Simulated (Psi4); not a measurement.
**Single-point calculation, with input and output: GaHClO**

GaHClO, multiplicity 2, computed with MP2/pcseg-0, UHF (Psi4 1.11).

The geometry comes from this level: PBE0-D4/def2-TZVP.

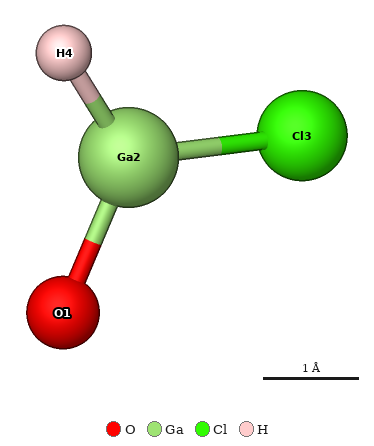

The structure as given in the input (ball-and-stick view, seen at a tilt; atoms are numbered from 1 in the order of the input). Sticks mark near contacts.

## The input (calc.py)
```python
import psi4

psi4.set_memory(1600000000)
psi4.set_num_threads(1)
psi4.core.set_output_file('clgaho.out', False)

molecule = psi4.geometry("""
0 2
O     -1.739800    -0.117700    -0.212200
Ga     0.030900     0.144300    -0.061200
Cl     1.050700    -1.557300     0.708800
H      0.713700     1.470500    -0.455700
symmetry c1
""")

psi4.set_options({
    'basis': 'pcseg-0',
    'reference': 'uhf',
    'puream': True,
    'scf_type': 'df',
    'num_frozen_docc': 15,
    'maxiter': 150,
})

result = psi4.energy("mp2")
print('E =', round(result, 9))
```

Command:
```bash
python calc.py
```

## The program's output
```
=> Loading Basis Set <=

    Name: PCSEG-0
    Role: ORBITAL
    Keyword: BASIS

         ---------------------------------------------------------
                                   SCF
                              UHF Reference
                        1 Threads,   1525 MiB Core
         ---------------------------------------------------------

  ==> Geometry <==

    Molecular point group: c1
    Full point group: C1

    Geometry (in Angstrom), charge = 0, multiplicity = 2:

       Center              X                  Y                   Z               Mass
    ------------   -----------------  -----------------  -----------------  -----------------
         O           -1.837096788749     0.253786200332    -0.350452132034    15.994914619570
         GA          -0.066396788749     0.515786200332    -0.199452132034    68.925573500000
         CL           0.953403211251    -1.185813799668     0.570547867966    34.968852682000
         H            0.616403211251     1.841986200332    -0.593952132034     1.007825032230

  Running in c1 symmetry.

  Rotational constants: A =      0.53708  B =      0.11750  C =      0.09641 [cm^-1]
  Rotational constants: A =  16101.19615  B =   3522.54846  C =   2890.23554 [MHz]
  Nuclear repulsion =  240.936454910321658

  Charge       = 0
  Multiplicity = 2
  Electrons    = 57
  Nalpha       = 29
  Nbeta        = 28

  ==> Algorithm <==

  SCF Algorithm Type is DF.
  DIIS enabled.
  MOM disabled.
  Fractional occupation disabled.
  Guess Type is SAD.
  Energy threshold   = 1.00e-08
  Density threshold  = 1.00e-08
  Integral threshold = 1.00e-12

  ==> Primary Basis <==

  Basis Set: PCSEG-0
    Blend: PCSEG-0
    Number of shells: 24
    Number of basis functions: 46
    Number of Cartesian functions: 47
    Spherical Harmonics?: true
    Max angular momentum: 2

   => Loading Basis Set <=

    Name: (PCSEG-0 AUX)
    Role: JKFIT
    Keyword: DF_BASIS_SCF

  ==> Integral Setup <==

  DFHelper Memory: AOs need 0.010 GiB; user supplied 1.118 GiB.
  SCF_SUBTYPE=INCORE selected. In-core MEM_DF algorithm will be used.
  Using in-core AOs.

  ==> MemDFJK: Density-Fitted J/K Matrices <==

    J tasked:                   Yes
    K tasked:                   Yes
    wK tasked:                   No
    Memory [MiB]:              1144
    Algorithm:                 Core
    Schwarz Cutoff:           1E-12
    Mask sparsity (%):       4.5369
    Fitting Condition:        1E-10

   => Auxiliary Basis Set <=

  Basis Set: (PCSEG-0 AUX)
    Blend: DEF2-UNIVERSAL-JKFIT
    Number of shells: 129
    Number of basis functions: 489
    Number of Cartesian functions: 639
    Spherical Harmonics?: true
    Max angular momentum: 5

  Minimum eigenvalue in the overlap matrix is 5.0165733922E-02.
  Reciprocal condition number of the overlap matrix is 1.5754680677E-02.
    Using symmetric orthogonalization.

  ==> Pre-Iterations <==

  SCF Guess: Superposition of Atomic Densities via on-the-fly atomic UHF (no occupation information).

   -------------------------
    Irrep   Nso     Nmo
   -------------------------
     A         46      46
   -------------------------
    Total      46      46
   -------------------------

  ==> Iterations <==

                           Total Energy        Delta E     RMS |[F,P]|

   @DF-UHF iter SAD: -2449.87521880221857   -2.44988e+03   0.00000e+00
   @DF-UHF iter   1: -2453.99267894115474   -4.11746e+00   2.80916e-02 ADIIS/DIIS
   @DF-UHF iter   2: -2454.66042720411861   -6.67748e-01   1.50090e-02 ADIIS/DIIS
   @DF-UHF iter   3: -2454.87689117152195   -2.16464e-01   5.85330e-03 ADIIS/DIIS
   @DF-UHF iter   4: -2454.92606210902341   -4.91709e-02   1.85162e-03 ADIIS/DIIS
   @DF-UHF iter   5: -2454.93932871860989   -1.32666e-02   8.79840e-04 ADIIS/DIIS
   @DF-UHF iter   6: -2454.94450925031379   -5.18053e-03   6.41553e-04 ADIIS/DIIS
   @DF-UHF iter   7: -2454.94809881233869   -3.58956e-03   5.88336e-04 ADIIS/DIIS
   @DF-UHF iter   8: -2454.95232585267695   -4.22704e-03   5.26078e-04 ADIIS/DIIS
   @DF-UHF iter   9: -2454.96143094320360   -9.10509e-03   4.40713e-04 ADIIS/DIIS
   @DF-UHF iter  10: -2454.96240709512995   -9.76152e-04   2.59976e-04 ADIIS/DIIS
   @DF-UHF iter  11: -2454.96419083107276   -1.78374e-03   3.10739e-04 ADIIS/DIIS
   @DF-UHF iter  12: -2454.96431060635177   -1.19775e-04   1.48796e-04 ADIIS/DIIS
   @DF-UHF iter  13: -2454.96436231194912   -5.17056e-05   3.95073e-05 DIIS
   @DF-UHF iter  14: -2454.96436747491589   -5.16297e-06   1.40324e-05 DIIS
   @DF-UHF iter  15: -2454.96436805944859   -5.84533e-07   4.85935e-06 DIIS
   @DF-UHF iter  16: -2454.96436809904799   -3.95994e-08   7.09401e-07 DIIS
   @DF-UHF iter  17: -2454.96436810171372   -2.66573e-09   2.43643e-07 DIIS
   @DF-UHF iter  18: -2454.96436810193427   -2.20552e-10   1.53856e-07 DIIS
   @DF-UHF iter  19: -2454.96436810202340   -8.91305e-11   7.88473e-08 DIIS
   @DF-UHF iter  20: -2454.96436810208979   -6.63931e-11   7.37622e-08 DIIS
   @DF-UHF iter  21: -2454.96436810216665   -7.68523e-11   7.09322e-08 DIIS
   @DF-UHF iter  22: -2454.96436810237674   -2.10093e-10   6.57409e-08 DIIS
   @DF-UHF iter  23: -2454.96436810282376   -4.47017e-10   5.41847e-08 DIIS
   @DF-UHF iter  24: -2454.96436810338992   -5.66160e-10   2.84446e-08 DIIS
   @DF-UHF iter  25: -2454.96436810352361   -1.33696e-10   7.21538e-09 DIIS
  Energy and wave function converged.

  ==> Post-Iterations <==

   @Spin Contamination Metric:   5.739904507E-03
   @S^2 Expected:                7.500000000E-01
   @S^2 Observed:                7.557399045E-01
   @S   Expected:                5.000000000E-01
   @S   Observed:                5.000000000E-01

    Orbital Energies [Eh]
    ---------------------

    Alpha Occupied:

       1A   -378.733161     2A   -104.765136     3A    -47.775796
       4A    -42.642775     5A    -42.640888     6A    -42.639786
       7A    -20.610373     8A    -10.418330     9A     -8.039212
      10A     -8.035702    11A     -8.035576    12A     -6.425783
      13A     -4.629724    14A     -4.629439    15A     -4.626169
      16A     -1.372219    17A     -1.325880    18A     -1.321606
      19A     -1.318441    20A     -1.317678    21A     -1.271698
      22A     -1.076453    23A     -0.643136    24A     -0.628583
      25A     -0.546095    26A     -0.539985    27A     -0.495800
      28A     -0.476619    29A     -0.465461

    Alpha Virtual:

      30A      0.047238    31A      0.091918    32A      0.161690
      33A      0.264276    34A      0.284864    35A      0.750492
      36A      0.823793    37A      0.893692    38A      0.920158
      39A      1.056542    40A      1.260833    41A      1.281426
      42A      1.394132    43A      1.440820    44A      1.761829
      45A      1.792110    46A      2.005593

    Beta Occupied:

       1A   -378.733485     2A   -104.764999     3A    -47.775890
       4A    -42.642954     5A    -42.640839     6A    -42.639915
       7A    -20.571989     8A    -10.418194     9A     -8.038631
      10A     -8.035686    11A     -8.035468    12A     -6.426231
      13A     -4.630143    14A     -4.629267    15A     -4.626593
      16A     -1.333841    17A     -1.325490    18A     -1.321911
      19A     -1.318125    20A     -1.316701    21A     -1.149779
      22A     -1.073437    23A     -0.626297    24A     -0.512570
      25A     -0.498253    26A     -0.497297    27A     -0.469801
      28A     -0.458930

    Beta Virtual:

      29A      0.048803    30A      0.067590    31A      0.099743
      32A      0.185344    33A      0.285203    34A      0.332839
      35A      0.750836    36A      0.827046    37A      0.891061
      38A      0.923629    39A      1.058546    40A      1.260947
      41A      1.291957    42A      1.413745    43A      1.464502
      44A      1.794593    45A      1.975340    46A      2.041567

    Final Occupation by Irrep:
              A
    DOCC [    28 ]
    SOCC [     1 ]
    NA   [    29 ]
    NB   [    28 ]

  @DF-UHF Final Energy: -2454.96436810352361

   => Energetics <=

    Nuclear Repulsion Energy =            240.9364549103216575
    One-Electron Energy =               -3897.8414267432312954
    Two-Electron Energy =                1201.9406037293863392
    Total Energy =                      -2454.9643681035231566

  UHF NO Occupations:
  HONO-2 :   27  A 1.9988816
  HONO-1 :   28  A 1.9985460
  HONO-0 :   29  A 1.0000000
  LUNO+0 :   30  A 0.0014540
  LUNO+1 :   31  A 0.0011184
  LUNO+2 :   32  A 0.0001706
  LUNO+3 :   33  A 0.0001241

Computation Completed

Properties will be evaluated at   0.000000,   0.000000,   0.000000 [a0]

Properties computed using the SCF density matrix

 Multipole Moments:

 ------------------------------------------------------------------------------------
     Multipole            Electronic (a.u.)      Nuclear  (a.u.)        Total (a.u.)
 ------------------------------------------------------------------------------------

 L = 1.  Multiply by 2.5417464519 to convert [e a0] to [Debye]
 Dipole X            :          0.2089427            0.1307370            0.3396797
 Dipole Y            :          1.5488894           -0.5616012            0.9872882
 Dipole Z            :         -0.5402315            0.2243643           -0.3158672
 Magnitude           :                                                    1.0908219

 ------------------------------------------------------------------------------------

	total time  =          3 seconds =       0.05 minutes

  //>>>>>>>>>>>>>>>>>>>>>>>>>>>>>>>>>>>//
  //               DFMP2               //
  //<<<<<<<<<<<<<<<<<<<<<<<<<<<<<<<<<<<//

   => Loading Basis Set <=

    Name: (PCSEG-0 AUX)
    Role: RIFIT
    Keyword: DF_BASIS_MP2

	 --------------------------------------------------------
	                          DF-MP2
	      2nd-Order Density-Fitted Moller-Plesset Theory
	              UMP2 Wavefunction,   1 Threads

	 --------------------------------------------------------

	 --------------------------------------------------------
	                 NBF =    46, NAUX =   251
	 --------------------------------------------------------
	   CLASS    FOCC     OCC    AOCC    AVIR     VIR    FVIR
	   ALPHA      15      29      14      17      17       0
	    BETA      15      28      13      18      18       0
	 --------------------------------------------------------

	-----------------------------------------------------------
	 ==================> DF-MP2 Energies <====================
	-----------------------------------------------------------
	 Reference Energy          =   -2454.9643681035236114 [Eh]
	 Singles Energy            =      -0.0000000000000000 [Eh]
	 Same-Spin Energy          =      -0.0423057065426314 [Eh]
	 Opposite-Spin Energy      =      -0.1327981554293076 [Eh]
	 Correlation Energy        =      -0.1751038619719389 [Eh]
	 Total Energy              =   -2455.1394719654954315 [Eh]
	-----------------------------------------------------------
	 ================> DF-SCS-MP2 Energies <==================
	-----------------------------------------------------------
	 SCS Same-Spin Scale       =       0.3333333333333333 [-]
	 SCS Opposite-Spin Scale   =       1.2000000000000000 [-]
	 SCS Same-Spin Energy      =      -0.0141019021808771 [Eh]
	 SCS Opposite-Spin Energy  =      -0.1593577865151691 [Eh]
	 SCS Correlation Energy    =      -0.1734596886960462 [Eh]
	 SCS Total Energy          =   -2455.1378277922194684 [Eh]
	-----------------------------------------------------------

	total time  =          0 seconds =       0.00 minutes
```

## Summary

```csv
quantity,value
outcome,converged
total energy,−2455.139472 hartree
SCF energy,−2454.964368 hartree
MP2 energy,−2455.139472 hartree
correlation energy,−0.175104 hartree
basis functions,46
⟨S²⟩,0.756
hardware,"1 thread of AMD EPYC 7571, 16 GiB of memory available, shared host"
wall time,5.7 s
peak memory,0.21 GiB
```
